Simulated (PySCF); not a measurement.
# Atomic calculation for Mg⁺

Mg⁺, configuration 1s2 2s2 2p6 3s1, multiplicity 2. Computed at this level: unrestricted wB97M-V, dyall-av3z, non-relativistic, point nucleus (PySCF).

**Input**
```python
from pyscf import gto, scf, dft, mp, cc
import basis_set_exchange as bse
mol = gto.M(atom="Mg 0 0 0", charge=1, spin=1, symmetry="D2h",
            basis=gto.basis.parse(bse.get_basis("dyall-av3z", elements=["Mg"], fmt="nwchem", header=False)))
mf = dft.UKS(mol, xc="WB97M_V")
mf.irrep_nelec = {'Ag': (3, 2), 'B1u': (1, 1), 'B2u': (1, 1), 'B3u': (1, 1)}
mf.kernel()
```

The script is an equivalent of what the driver set up; the driver started from orbitals of its own, so the log can be shorter than this script's would be, and it computed the properties (radii, ⟨L²⟩, response) afterwards. It held the occupations shell by shell, which the script's counts by irreducible representation don't always enforce.

The run was one of a batch that the task file lists, launched with:
```bash
OMP_NUM_THREADS=1 python <driver script> TASK.json OUT
```

**The program's output (extracts)**
```
damping factor = 0
level_shift factor = 0
DIIS = <class 'pyscf.scf.diis.CDIIS'>
diis_start_cycle = 1
diis_space = 10
diis_damp = 0
SCF conv_tol = 1e-09
SCF conv_tol_grad = None
number electrons alpha = 6  beta = 5
XC functionals = WB97M_V
    N. Mardirossian and M. Head-Gordon.,  J. Chem. Phys. 144, 214110 (2016)
NLC functional = WB97M_V
cycle= 1 E= -199.787104201873  delta_E= -0.00305  |g|= 0.0163  |ddm|= 0.134
cycle= 2 E= -199.787151924456  delta_E= -4.77e-05  |g|= 0.00652  |ddm|= 0.049
cycle= 3 E= -199.787158214183  delta_E= -6.29e-06  |g|= 0.00135  |ddm|= 0.0041
cycle= 4 E= -199.787158775901  delta_E= -5.62e-07  |g|= 0.000149  |ddm|= 0.0026
cycle= 5 E= -199.787158807758  delta_E= -3.19e-08  |g|= 1.55e-05  |ddm|= 0.00064
cycle= 6 E= -199.787158808118  delta_E= -3.6e-10  |g|= 1.3e-06  |ddm|= 0.000115
converged SCF energy = -199.787158808118  <S^2> = 0.75001457  2S+1 = 2.0000146
```

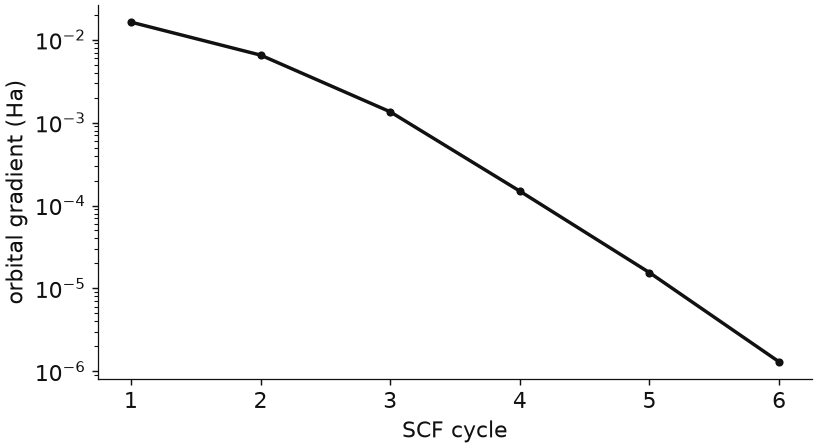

*Convergence: orbital gradient against the SCF cycle.*

The residual falls at every step. It goes from 0.016 to 1.3×10⁻⁶ in 6 steps.

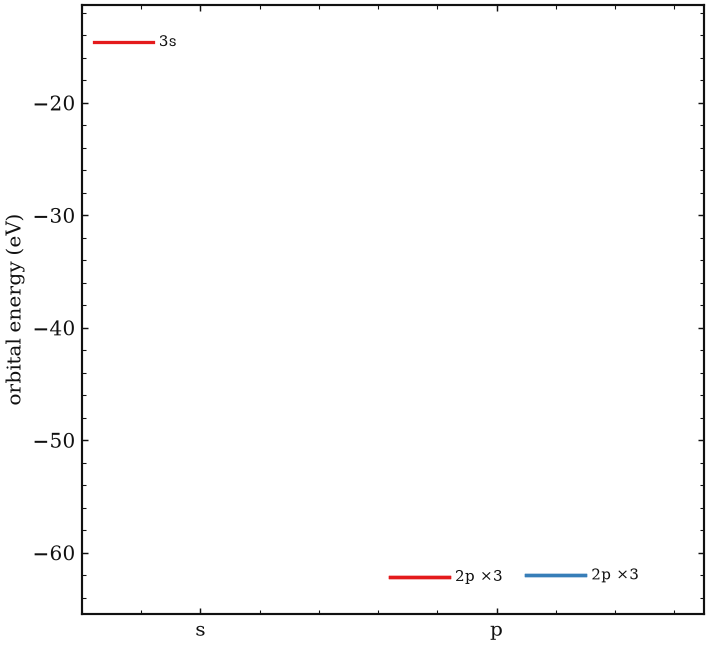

*Orbital energies of the mean field, from the top down to −62.2 eV, by angular momentum, α spin at the left of each column and β at the right; ×n counts the orbitals under one label.*

The highest filled orbital is 3s α at −14.6 eV, the lowest empty one s β at −6.17 eV.

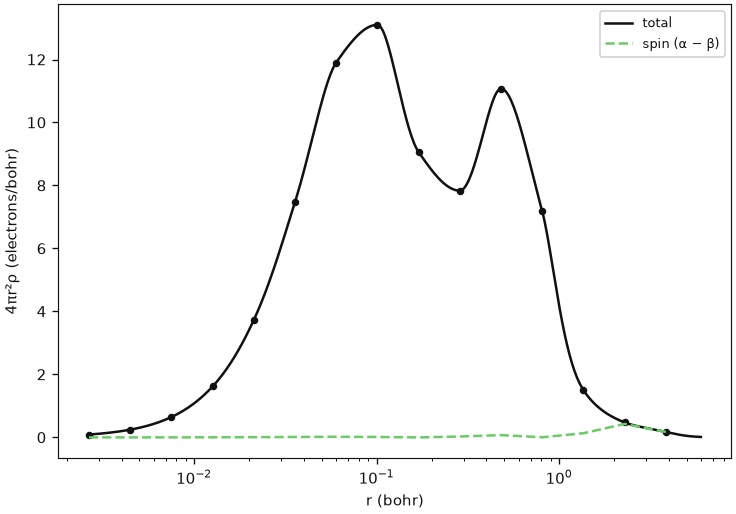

*Spherically averaged radial density 4πr²ρ of the mean field and its spin part; markers are the stored points, which are sparse, and the line is a monotone interpolation between them.*

The largest stored value is 13.1 electrons/bohr at r = 0.10 bohr. Root-mean-square radii of the shells: 1s 0.152, 2s 0.760, 2p 0.777, 3s 3.00 bohr.

**Results in brief**

```tsv
quantity	value
outcome	converged
total energy	−199.787159 hartree
kinetic energy	199.519131 hartree
⟨S²⟩	0.750
SCF iterations	6
hardware	1 CPU thread, shared host
CPU time	4 s (integrals apart)
```
